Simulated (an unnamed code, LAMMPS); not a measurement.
# Amorphous film on crystalline C with 5 % Si on C sites, (100) (216 atoms): cheaper and dearer calculations compared, part 2 of 3

Aim: see how far forces and energy of amorphous film on crystalline C with 5 % Si on C sites, (100) (216 atoms) move when the settings change, and what each change costs. A setting counts as converged where the r.m.s. difference of forces stays under 1 % of the r.m.s. force.

unnamed code; Kohn-Sham DFT, PBE, PAW (set soft_2), plane waves.

The cell: 205 C and 11 Si. The network of bonds at the start is that of the classical potential that made the cell. Beside vacuum, support functions can miss their usual error bounds without a warning. The main run has no spin polarisation. Only the Γ point is sampled, in a cell whose shortest periodic width is 11 Å.

So far. Step 4 (Support functions medium): Forces differ from the reference by 0.96 meV/Å r.m.s., 0.087 % of their size, well within a tolerance of 1 %; the energy by -3.6 meV/atom. It took 12 min and 31 cycles; the reference's time can't be set against it, since the two runs asked for unlike analyses.

### Step 5. Functional r2SCAN (500 eV)

The meta-GGA r2SCAN uses the kinetic energy density as well as the density and its gradient. Besides, the cutoff goes from 420 to 500 eV.

This step: Kohn-Sham DFT, r2SCAN, PAW (set soft_2), plane waves (unnamed code).

input.yaml

```yaml
crystal:
  lattice:
    - [10.698, 0.0, 0.0]
    - [0.0, 10.698, 0.0]
    - [0.0, 0.0, 22.98329]
  atoms:
    [... the 216 atom lines of step 3 ...]
kpoints:
  mp_grid: { grid: [1, 1, 1] }
hamiltonian:
  xc: r2scan
scf:
  occupations: { method: fermi_dirac, width: 0.025 }
output:
  forces: true
  populations: intrinsic
  dos:
    method: { smearing: { sigma: 0.1 } }
    de: 0.1
    projected:
      site_lists:
        C: [C]
        Si: [Si]
        crystal: [0, 1, 2, 3, 4, 5, 6, 7, 8, 9, 10, 11, 12, 13, 14, 15, 16, 17, 18, 19, 20, 21, 22, 23, 24, 25, 26, 27, 28, 29, 30, 31, 32, 33, 34, 35, 36, 37, 38, 39, 40, 41, 42, 43, 44, 45, 46, 47, 48, 49, 50, 51, 52, 53, 54, 55, 56, 57, 58, 59, 60, 61, 62, 63, 64, 65, 66, 67, 68, 69, 70, 71]
  eigenvalues: true
```

Started as:

```bash
dft run input.yaml --threads 4 --pin off --max-ram 8192MiB --backend cpu --events-out ev --progress --plain --runs-dir out
```

Numbers of over 12 decimals in the logs are rounded to 6 here.

The program printed:

```text
[...]
Crystal: 216 atoms, lattice volume = 2630.373 Å³
Basis set: ecut = 500 eV, 66787 PW (Γ), exchange–correlation on 320×320×720 points (64 copies of the dense FFT grid, shifted against one another)
Bands: 648, of which v1, the nominal top of the filled ones, is band 432 counted from 1 (431 counted from 0)
Symmetry: 1 space group operations
[...]
k-points: 1
[...]
SCF iter   1: F=—  HF=-58402.893779 eV  |F-HF|=—  |Δ(HF+E_count)|=         —  Δρ=2.42e-2  dr2=1.79e2  dr2_τ=3.30e1  ethr=1.77e-3  ⟨swp⟩=8.0  Hψ=3660  notcnv=0  defer=140
[...]
SCF iter  15: F=—  HF=-58403.313162 eV  |F-HF|=—  |Δ(HF+E_count)|=   8.82e-8  Δρ=1.44e-6  dr2=1.00e-7  dr2_τ=5.74e-9  ethr=1.16e-11  ⟨swp⟩=26.0  Hψ=5172  notcnv=0
SCF iter  16: F=-58403.313162 eV  HF=-58403.313162 eV  |F-HF|=3.11e-8  |Δ(HF+E_count)|=   2.42e-8  Δρ=7.31e-7  dr2=2.68e-8  dr2_τ=1.59e-9  ethr=1.16e-11  ⟨swp⟩=8.0  Hψ=2118  notcnv=0
SCF 1 converged in 16 iterations: F = -58403.313162 eV  dr2 = 2.68e-8
[...]
SCF converged after 16 iterations
Free energy (F): -58403.313162 eV
[...]
Internal energy: -58403.210421 eV  (E = F + TS)
E sigma→0 (E₀):  -58403.261791 eV
Entropy (-TS):   -0.102741 eV (-0.476 meV/atom)
Fermi energy:    3.705188 eV
[...]
Σ components = -58403.313162   (vs F -58403.313162, Δ=0.00e0)
--- Forces (eV/Å), atoms counted from 1 ---
  atom   1  C      0.92622443    -1.11673909    -2.17620761
  atom   2  C      0.00759459     0.74600232     0.34438348
  atom   3  C      0.24680182     0.52079937     0.26791391
  atom   4  C     -0.66999445     0.40679356    -0.47426178
[...]
atom 216  C     -1.23312596    -0.97217991     1.09905968
  max |Σ_I F_I| component: 1.80e-4 eV/Å
--- Band table (eV) ---
[...]
--- intrinsic populations: 216 sites ---
  site symbol       q [e]
     0      C      4.0899
     1      C      4.0047
     2      C      3.9708
[...]
215      C      4.2652
  spilling = 0.000000 (of n_electrons = 864.000000)
```

Wall time 9.5 min (4 threads of Arm Neoverse N1, shared host); peak memory 7.6 GiB.

The program notes that it cut back its work space to fit the memory limit.

Forces differ from the reference by 87 meV/Å r.m.s., 7.9 % of their size. It took 9.5 min and 16 cycles; the reference's time can't be set against it, since the two runs asked for unlike analyses.

### Step 6. Cutoff 200 eV

The basis is cut, and this run measures the price in accuracy. It goes from 420 to 200 eV.

This step: Kohn-Sham DFT, PBE, PAW (set soft_2), plane waves (unnamed code).

Edit input.yaml of step 5 so:

```diff
@@ -10,3 +10,3 @@
 hamiltonian:
-  xc: r2scan
+  xc: pbe
 scf:
@@ -15,5 +15,5 @@
   forces: true
-  populations: intrinsic
+  populations: true
   dos:
-    method: { smearing: { sigma: 0.1 } }
+    method: { smearing: { sigma: 0.15 } }
     de: 0.1
@@ -25 +25,3 @@
   eigenvalues: true
+basis:
+  ecutwfc: "200 eV"
```

The program printed:

```text
Warning: basis.ecutwfc = 200 eV is below the records' recommended 420 eV, and the density's cutoff is lower with it unless basis.ecutrho_ratio is high enough to keep the records' density cutoff: compare with a run at a higher cutoff
[...]
Crystal: 216 atoms, lattice volume = 2630.373 Å³
Basis set: ecut = 200 eV, 16925 PW (Γ), exchange–correlation on 100×100×216 points (8 copies of the dense FFT grid, shifted against one another)
Bands: 648, of which v1, the nominal top of the filled ones, is band 432 counted from 1 (431 counted from 0)
Symmetry: 1 space group operations
[...]
k-points: 1
[...]
SCF iter   1: F=—  HF=-57907.015689 eV  |F-HF|=—  |Δ(HF+E_count)|=         —  Δρ=5.17e-2  dr2=2.04e2  ethr=1.77e-3  ⟨swp⟩=8.0  Hψ=3643  notcnv=0  defer=147
[...]
SCF iter  16: F=-57896.966438 eV  HF=-57896.966438 eV  |F-HF|=6.43e-8  |Δ(HF+E_count)|=   5.39e-7  Δρ=1.03e-6  dr2=5.13e-8  ethr=1.16e-11  ⟨swp⟩=27.0  Hψ=5133  notcnv=0
SCF 1 converged in 16 iterations: F = -57896.966438 eV  dr2 = 5.13e-8
[...]
SCF converged after 16 iterations
Free energy (F): -57896.966438 eV
[...]
Internal energy: -57896.841247 eV  (E = F + TS)
E sigma→0 (E₀):  -57896.903842 eV
Entropy (-TS):   -0.125191 eV (-0.580 meV/atom)
Fermi energy:    4.013038 eV
[...]
--- Forces (eV/Å), atoms counted from 1 ---
  atom   1  C      0.87936886    -0.87293875    -3.56127252
  atom   2  C     -0.04471686     0.70133411    -0.16825366
  atom   3  C      0.21229174     0.54317135     0.20789542
  atom   4  C     -0.66224985     0.24026553    -0.28198790
  atom   5  C      0.32745593    -0.72533639     0.30377220
  atom   6  C      0.36918738    -0.43981420     0.07109688
  atom   7  C      0.15705120    -0.19160897    -2.80361333
  atom   8  C     -0.04349508     0.22677149    -0.22870094
  atom   9  C     -0.26911163     0.35739556    -2.50576778
  atom  10  C      0.34372698    -0.27316873     0.16708179
  atom  11  C      0.58901518    -0.50523850     0.51504901
  atom  12  C     -0.96116845    -0.13922143    -0.43356310
  atom  13  C     -0.09279437     0.39868653     0.92358453
  atom  14  C      0.44009023    -0.19088952    -0.64442124
[...]
atom 215  C     -0.42094810     1.43152197     0.40261605
  atom 216  C     -1.76196542    -0.27514329     2.00336660
  max |Σ_I F_I| component: 4.92e-4 eV/Å
--- Band table (eV) ---
[...]
--- Löwdin populations: 216 sites ---
  site symbol       q [e]
     0      C      4.0453
     1      C      3.9764
     2      C      3.9468
[...]
215      C      4.2198
  spilling = 0.007399 (of n_electrons = 864.000000)
```

Run time: 1.7 min. Hardware: 4 threads; peak memory 1.7 GiB.

The program notes that the cutoff lies under the one recommended for these potentials.

Forces differ from the reference by 423 meV/Å r.m.s., 38 % of their size, far over a tolerance of 1 %; the energy by +1523 meV/atom. The setting is coarser than the default on purpose.

### Step 7. RPW86 exchange with PBE correlation+rVV10

The model changes to rPW86 exchange with PBE correlation+rVV10: the semilocal functional is swapped along with the treatment of dispersion, so the differences belong to both.

This step: Kohn-Sham DFT, rPW86 exchange with PBE correlation+rVV10, PAW (set soft_2), plane waves (unnamed code).

Edit input.yaml of step 6 so:

```diff
@@ -10,3 +10,4 @@
 hamiltonian:
-  xc: pbe
+  xc: { exchange: rpw86, correlation: pbe }
+  dispersion: rvv10
 scf:
@@ -25,3 +26 @@
   eigenvalues: true
-basis:
-  ecutwfc: "200 eV"
```

The program printed:

```text
[...]
Crystal: 216 atoms, lattice volume = 2630.373 Å³
Basis set: ecut = 420 eV, 51353 PW (Γ), exchange–correlation on 160×160×360 points (8 copies of the dense FFT grid, shifted against one another)
Bands: 648, of which v1, the nominal top of the filled ones, is band 432 counted from 1 (431 counted from 0)
Symmetry: 1 space group operations
[...]
k-points: 1
[... 3 lines on functional and potentials left out ...]
rVV10 density: all electrons in the spheres
[...]
SCF iter   1: F=—  HF=-58987.191908 eV  |F-HF|=—  |Δ(HF+E_count)|=         —  Δρ=2.56e-2  dr2=1.89e2  ethr=1.77e-3  ⟨swp⟩=7.0  Hψ=3361  notcnv=0  defer=173
[...]
SCF iter  15: F=—  HF=-58982.463769 eV  |F-HF|=—  |Δ(HF+E_count)|=   4.94e-8  Δρ=1.53e-6  dr2=1.08e-7  ethr=6.21e-11  ⟨swp⟩=2.0  Hψ=508  notcnv=0  defer=188
SCF iter  16: F=-58982.463769 eV  HF=-58982.463769 eV  |F-HF|=1.43e-8  |Δ(HF+E_count)|=   1.38e-8  Δρ=7.14e-7  dr2=2.46e-8  ethr=1.16e-11  ⟨swp⟩=29.0  Hψ=4904  notcnv=0
SCF 1 converged in 16 iterations: F = -58982.463769 eV  dr2 = 2.46e-8
[...]
SCF converged after 16 iterations
Free energy (F): -58982.463769 eV
[...]
Internal energy: -58982.349486 eV  (E = F + TS)
E sigma→0 (E₀):  -58982.406627 eV
Entropy (-TS):   -0.114283 eV (-0.529 meV/atom)
Fermi energy:    3.733297 eV
[...]
Σ components = -58982.463769   (vs F -58982.463769, Δ=0.00e0)
--- Forces (eV/Å), atoms counted from 1 ---
  atom   1  C      0.78853399    -1.05734174    -2.39227372
  atom   2  C      0.01692193     0.69219397     0.22631460
  atom   3  C      0.21025509     0.53681861     0.26312976
  atom   4  C     -0.63832580     0.38831352    -0.44826838
[...]
atom 216  C     -1.22883639    -0.97381406     1.13102115
  max |Σ_I F_I| component: 1.06e-4 eV/Å
--- Band table (eV) ---
[...]
--- Löwdin populations: 216 sites ---
  site symbol       q [e]
     0      C      4.0473
     1      C      3.9706
     2      C      3.9494
[...]
215      C      4.2186
  spilling = 0.007518 (of n_electrons = 864.000000)
```

It took 4.2 min on 4 threads; peak memory 4.7 GiB.

Keys that differ from the reference: hamiltonian.dispersion = "rvv10", hamiltonian.xc removed, hamiltonian.xc.correlation = "pbe" and hamiltonian.xc.exchange = "rpw86".

Forces differ from the reference by 67 meV/Å r.m.s., 6.1 % of their size.

### Step 8. Functional r2SCAN (500 eV)

The meta-GGA r2SCAN uses the kinetic energy density as well as the density and its gradient. Besides, the cutoff goes from 420 to 500 eV.

This step: Kohn-Sham DFT, r2SCAN, PAW (set soft_2), plane waves (unnamed code).

Edit input.yaml of step 7 so:

```diff
@@ -10,4 +10,3 @@
 hamiltonian:
-  xc: { exchange: rpw86, correlation: pbe }
-  dispersion: rvv10
+  xc: r2scan
 scf:
@@ -18,3 +17,3 @@
   dos:
-    method: { smearing: { sigma: 0.15 } }
+    method: { smearing: { sigma: 0.1 } }
     de: 0.1
```

The program printed:

```text
[...]
Crystal: 216 atoms, lattice volume = 2630.373 Å³
Basis set: ecut = 500 eV, 66787 PW (Γ), exchange–correlation on 320×320×720 points (64 copies of the dense FFT grid, shifted against one another)
Bands: 648, of which v1, the nominal top of the filled ones, is band 432 counted from 1 (431 counted from 0)
Symmetry: 1 space group operations
[...]
k-points: 1
[...]
SCF iter   1: F=—  HF=-58402.893779 eV  |F-HF|=—  |Δ(HF+E_count)|=         —  Δρ=2.42e-2  dr2=1.79e2  dr2_τ=3.30e1  ethr=1.77e-3  ⟨swp⟩=8.0  Hψ=3660  notcnv=0  defer=140
[...]
SCF iter  15: F=—  HF=-58403.313162 eV  |F-HF|=—  |Δ(HF+E_count)|=   8.82e-8  Δρ=1.44e-6  dr2=1.00e-7  dr2_τ=5.74e-9  ethr=1.16e-11  ⟨swp⟩=26.0  Hψ=5172  notcnv=0
SCF iter  16: F=-58403.313162 eV  HF=-58403.313162 eV  |F-HF|=3.11e-8  |Δ(HF+E_count)|=   2.42e-8  Δρ=7.31e-7  dr2=2.68e-8  dr2_τ=1.59e-9  ethr=1.16e-11  ⟨swp⟩=8.0  Hψ=2118  notcnv=0
SCF 1 converged in 16 iterations: F = -58403.313162 eV  dr2 = 2.68e-8
[...]
SCF converged after 16 iterations
Free energy (F): -58403.313162 eV
[...]
Internal energy: -58403.210421 eV  (E = F + TS)
E sigma→0 (E₀):  -58403.261791 eV
Entropy (-TS):   -0.102741 eV (-0.476 meV/atom)
Fermi energy:    3.705188 eV
[...]
Σ components = -58403.313162   (vs F -58403.313162, Δ=0.00e0)
--- Forces (eV/Å), atoms counted from 1 ---
  atom   1  C      0.92622443    -1.11673909    -2.17620761
  atom   2  C      0.00759459     0.74600232     0.34438348
  atom   3  C      0.24680182     0.52079937     0.26791391
  atom   4  C     -0.66999445     0.40679356    -0.47426178
[...]
atom 216  C     -1.23312596    -0.97217991     1.09905968
  max |Σ_I F_I| component: 1.80e-4 eV/Å
--- Band table (eV) ---
[...]
--- Löwdin populations: 216 sites ---
  site symbol       q [e]
     0      C      4.0467
     1      C      3.9728
     2      C      3.9491
[...]
215      C      4.2244
  spilling = 0.007595 (of n_electrons = 864.000000)
```

It took 9.5 min on 4 threads; peak memory 7.6 GiB; 37 min of CPU time.

Forces differ from the reference by 87 meV/Å r.m.s., 7.9 % of their size. It took 9.5 min and 16 cycles; the reference's time can't be set against it, since the two runs asked for unlike analyses.

### Step 9. Isolated slab (cell lengthened by the program)

Periodic images along the normal couple through the vacuum; this run cuts them off.

This step: Kohn-Sham DFT, PBE, PAW (set soft_2), plane waves (unnamed code).

Edit input.yaml of step 8 so:

```diff
@@ -7,2 +7,3 @@
     [... the 216 atom lines of step 3 ...]
+  periodic: [true, true, false]
 kpoints:
@@ -10,3 +11,3 @@
 hamiltonian:
-  xc: r2scan
+  xc: pbe
 scf:
@@ -17,3 +18,3 @@
   dos:
-    method: { smearing: { sigma: 0.1 } }
+    method: { smearing: { sigma: 0.15 } }
     de: 0.1
@@ -25 +26,4 @@
   eigenvalues: true
+  write_density: true
+  write_potential: true
+  volumetric_format: npy
```

The program printed:

```text
Warning: crystal.periodic: the lattice vector that does not repeat stood 0.000° off the slab's normal, 22.983 Å along it as the deck builds it. The run solves the slab on a vector along the normal, 49.101 Å long, with every atom where it was (on the deck's vector they left 10.33 Å outside them, and the widest stretch free of ions among them is 0.74 Å). [...]
crystal.periodic: the lattice vector that does not repeat stood 0.000° off the slab's normal, 22.983 Å along it as the deck builds it. The run solves the slab on a vector along the normal, 49.101 Å long, with every atom where it was (on the deck's vector they left 10.33 Å outside them, [...]
[...]
Crystal: 216 atoms, lattice volume = 5619.516 Å³
Basis set: ecut = 420 eV, 109785 PW (Γ), exchange–correlation on 144×144×720 points (8 copies of the dense FFT grid, shifted against one another)
Bands: 648, of which v1, the nominal top of the filled ones, is band 432 counted from 1 (431 counted from 0)
Symmetry: 1 space group operations
[...]
k-points: 1
[...]
SCF iter   1: F=—  HF=-58228.136515 eV  |F-HF|=—  |Δ(HF+E_count)|=         —  Δρ=1.30e-2  dr2=5.75e1  ethr=1.77e-3  ⟨swp⟩=11.0  Hψ=4448  notcnv=0  defer=141
[...]
SCF iter  13: F=—  HF=-58225.815621 eV  |F-HF|=—  |Δ(HF+E_count)|=   1.53e-6  Δρ=1.57e-6  dr2=3.07e-7  ethr=7.97e-11  ⟨swp⟩=3.0  Hψ=953  notcnv=0  defer=188
SCF iter  14: F=-58225.815622 eV  HF=-58225.815622 eV  |F-HF|=4.22e-7  |Δ(HF+E_count)|=   7.58e-7  Δρ=6.05e-7  dr2=4.20e-8  ethr=1.16e-11  ⟨swp⟩=42.0  Hψ=10720  notcnv=0
SCF 1 converged in 14 iterations: F = -58225.815622 eV  dr2 = 4.20e-8
[...]
SCF converged after 14 iterations
the last check of whether an eigenvalue changes by more than its tolerance under the output density was not made (no_room)
Free energy (F): -58225.815622 eV
[...]
Internal energy: -58225.701903 eV  (E = F + TS)
E sigma→0 (E₀):  -58225.758763 eV
Entropy (-TS):   -0.113719 eV (-0.526 meV/atom)
Fermi energy:    -5.851224 eV
[...]
Σ components = -58225.815622   (vs F -58225.815622, Δ=0.00e0)
--- Forces (eV/Å), atoms counted from 1 ---
  atom   1  C      0.87076796    -1.15880062    -2.22921059
  atom   2  C      0.04009588     0.72738629     0.24883638
  atom   3  C      0.22034808     0.54318746     0.23567640
  atom   4  C     -0.63308646     0.33485797    -0.46736087
[...]
atom 216  C     -1.19122202    -1.01666301     1.02478297
  max |Σ_I F_I| component: 4.45e-5 eV/Å
--- Band table (eV) ---
[...]
° read free of the cell's end (the report's vacuum.weakly_bound_levels)
  °? not known for the slab's own: over its row's bound_up_to_ev there, or no deeper under its free states than its continued_xc_part_ev in size
--- Löwdin populations: 216 sites ---
  site symbol       q [e]
     0      C      4.0429
     1      C      3.9748
     2      C      3.9507
[...]
215      C      4.2153
  spilling = 0.007303 (of n_electrons = 864.000000)
```

Wall time 14 min (4 threads); peak memory 6.9 GiB; 55 min of CPU time.

The program notes that it set the height of the cell itself.

Forces differ from the reference by 6.2 meV/Å r.m.s., 0.56 % of their size; the energy by +0.25 meV/atom. It took 4.0 times the reference's time (shared host, so rough).

The run gave:

```yaml
free_energy: -58225.8156 eV
free_energy_per_atom: -269.5640 eV/atom
scf_cycles: 14
r_m_s_force_component: 1.102 eV/Å
longest_force: 4.277 eV/Å
fermi_energy: -5.851 eV
levels_partly_filled_by_over_2_per_cent: 5
potential_4p5_a_over_the_upper_face: 5.207 eV
potential_4p5_a_under_the_lower_face: 6.495 eV
spilling_of_the_projection: 0.007303
```

Length of the force by element:

```csv
element,coordination,atoms,mean length of the force (eV/Å),spread,least,most
C,all,205,1.68,0.947,0.233,4.28
Si,all,11,1.33,0.611,0.204,2.54
```

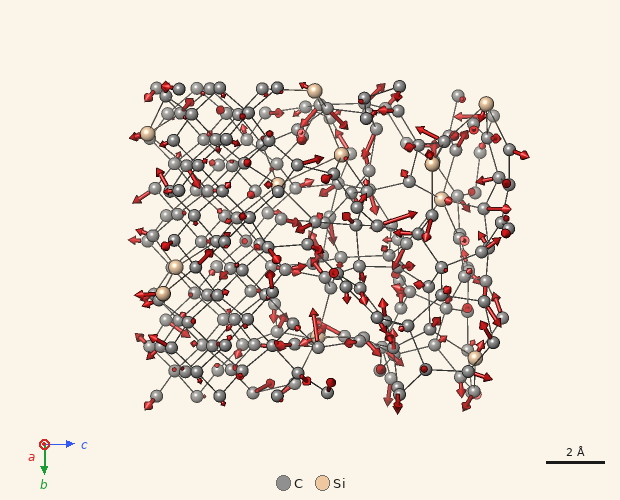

Forces as arrows; the longest in the cell is 4.28 eV/Å. Bonds to atoms that aren't drawn are left out. Some periodic images of atoms are drawn too.

Löwdin charges by element (they lack the spilled electrons, 0.029 e an atom on average):

```csv
element,coordination,atoms,mean charge (e),spread,least,most
C,all,205,-0.0185,0.104,-0.387,0.135
Si,all,11,0.918,0.157,0.667,1.15
```

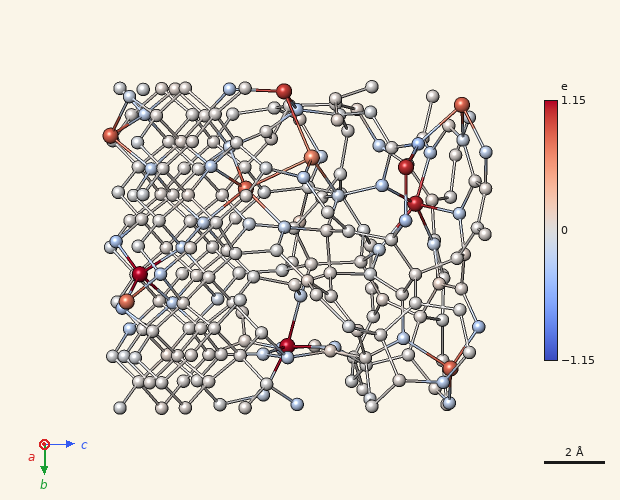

Atoms coloured by Löwdin charge. Bonds to atoms that aren't drawn are left out. Some periodic images of atoms are drawn too.

By region:

```csv
region,atoms,mean length of the force (eV/Å)
crystal,72,1.15
amorphous,144,1.92
```

Density of states as counts of states in windows of 1 eV (from the Fermi level), total and the larger projections:

```csv
from (eV),to (eV),total,C p,crystal,C s
-14,-13,30.9,15.6,10.2,14.1
-13,-12,38.7,21.7,15.1,15.5
-12,-11,40.1,25.3,13.4,13.2
-11,-10,40.5,27.5,12.8,11.2
-10,-9,40.7,31.2,11.1,7.6
-9,-8,56.6,46.7,18.7,7.6
-8,-7,67.0,57.8,24.5,6.6
-7,-6,64.2,56.7,18.5,4.8
-6,-5,78.0,70.7,29.6,4.4
-5,-4,57.8,51.4,18.6,2.9
-4,-3,45.5,39.2,13.2,2.3
-3,-2,33.9,29.7,8.4,1.8
-2,-1,48.4,41.3,17.0,3.6
-1,0,50.4,43.0,19.9,4.1
0,1,48.1,40.1,15.5,4.4
1,2,33.8,29.6,6.2,2.1
2,3,35.6,30.3,9.0,2.4
3,4,22.7,17.8,4.0,1.6
4,5,26.3,14.7,6.2,4.0
```

Between -22 and -14 eV lie 169 more states.

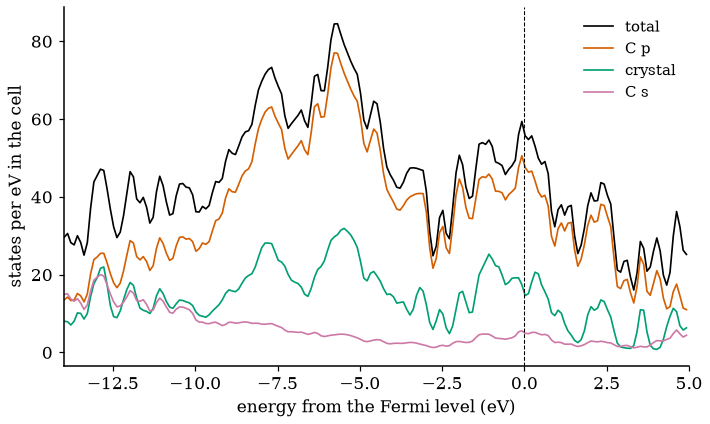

Total and projected density of states, with the broadening of the input.

The levels nearest the highest filled one (over half full), pooled over k-points and spins:

```csv
level less the highest filled one (eV),occupation
-0.147,2.00
-0.126,1.99
-0.0962,1.97
-0.0765,1.94
-0.0539,1.86
0,1.21
0.0216,0.782
0.0616,0.23
0.134,0.014
0.164,0.004
0.178,0.003
0.224,0
```

Planar average of the electrostatic potential energy along the normal, with the Fermi level as zero, after a running mean with a triangular window 4 Å wide at its base:

```csv
height (Å),potential energy (eV)
0.0,3.48
1.9,-9.00
4.0,-11.53
5.9,-9.20
7.8,-8.89
9.8,-8.45
11.7,-7.84
13.8,-1.39
15.7,5.04
17.6,5.21
19.6,5.21
21.6,5.21
23.5,5.21
25.5,5.21
27.4,5.21
29.3,5.21
31.4,5.58
33.3,6.41
35.2,6.50
37.2,6.50
39.1,6.50
41.2,6.50
43.1,6.50
45.0,6.50
47.1,6.48
49.0,4.09
```

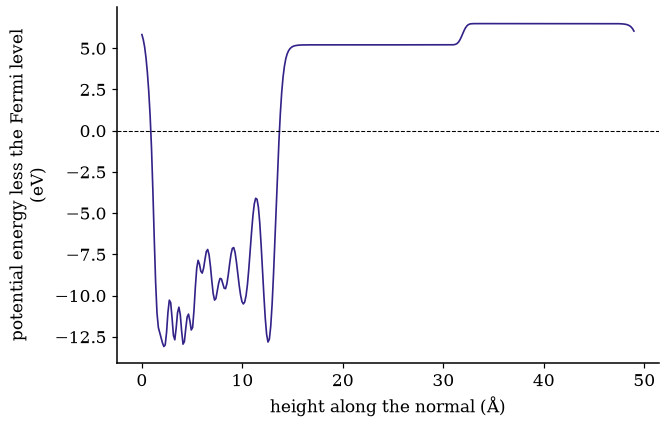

Planar average of the electrostatic potential energy; the dashed line is the Fermi level.

[end of part 2 of 3]

[Logs are printed without paths, hosts, clocks, repeated set-up lines and the standing remarks that a program may print on its own settings, such as how far it seeks lower states.]

[Hosts, paths, dates, database ids (printed as entryN), source tags and the programs' standing remarks are cut or masked in the printed files.]
